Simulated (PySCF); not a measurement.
C₅H₁₃AlO (SMILES C=[C](C)[AlH2-][O+](C)C)

Input file:

```
{"job": {"kind": "nmr", "xc": "PBE0", "basis": "pcSseg-1"}, "charge": 0, "multiplicity": 1}
C      1.257245     0.487879    -1.848883
C      1.549832     0.150962    -0.591105
C      2.817715     0.690887     0.030606
Al     0.443138    -1.004664     0.635434
O     -1.337489    -0.439964     0.273735
C     -2.415354    -1.141613    -0.302629
C     -1.616266     0.911767     0.555845
H      0.370354     0.108821    -2.340800
H      1.885032     1.130429    -2.458401
H      2.668809     0.833244     1.103825
H      3.138070     1.632432    -0.416416
H      3.620659    -0.037487    -0.090034
H      0.147665    -2.518099     0.334738
H      0.517656    -0.571210     2.147464
H     -3.270712    -1.165846     0.379001
H     -2.715561    -0.682909    -1.249198
H     -2.057832    -2.154512    -0.480864
H     -0.709132     1.322710     1.000001
H     -2.444789     0.997368     1.264500
H     -1.854189     1.460484    -0.359552
```

Launched as:

```sh
OMP_NUM_THREADS=1 python probes_run.py task.json out
```

Geometry: GFN2-xTB.

The calculation used PySCF, PBE0/pcSseg-1, SCF density, gas phase, non-relativistic.

**Predict the electron density and electron localisation function between the atoms.**

C–O (1.41 Å): ρ is about 2 e/Å³ halfway, with its minimum of 1.7 e/Å³ about 0.5 Å from C; the ELF peaks at about 0.90 between the atoms (a shared but strongly polarised pair).
Al–O (1.90 Å): the density is about 0.49 e/Å³ at the midpoint; the ELF peaks at about 0.90 in the valence shell of O, 0.6 Å from its nucleus, and is about 0.45 at the midpoint.
C–H (1.09 Å): the density is about 2.1 e/Å³ at the midpoint; the ELF climbs to about 1 towards the hydrogen, as it does in any bond to H: a covalent bond by its length.

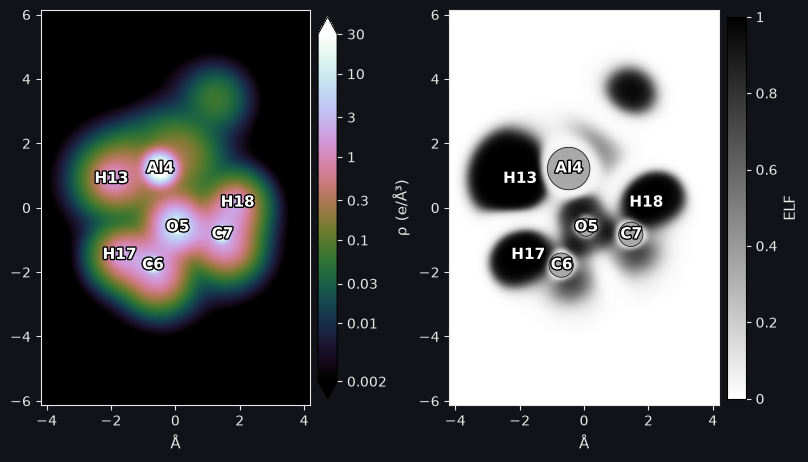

Computed electron density and electron localisation function on the plane of atoms C6, O5 and C7, in this order. Grey discs cover the atomic cores in the ELF map. 

Cost: the PBE0/pcSseg-1 NMR shielding run behind this (20 atoms in its input) took 52 s on one thread of Intel Xeon Platinum 8259CL, with a peak memory of 1 GiB. The host was shared with other jobs, which can slow a run.
